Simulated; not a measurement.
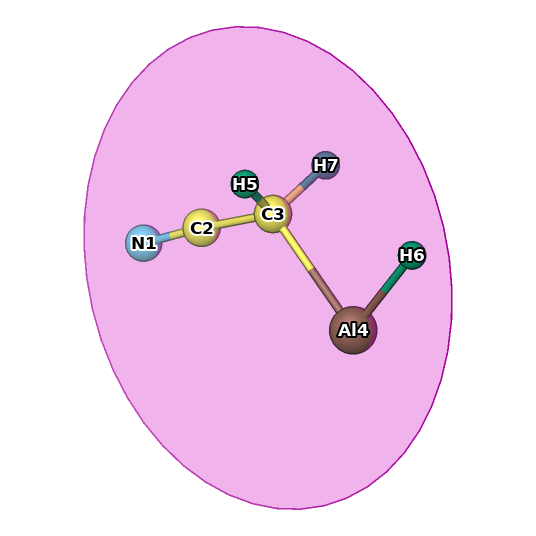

A disc through the centre of mass is drawn in. Distant atoms are faded towards the background colour. State: charge −1, singlet. The computed structure is the end point of a PBE-D4/def2-SVPD optimisation. No frequency run is at hand to confirm it as a minimum.

Is the plane of the disc a mirror plane of the structure?

Answer. Yes. The reflection leaves N1, C2, C3, Al4, H6 in place and moves H5 ↔ H7. The point group is Cs.

Run time: the calculation behind this (7 atoms in its input) took 23 s of wall time on 2 threads of Arm Neoverse V1. The host was shared, and the program was a development build.
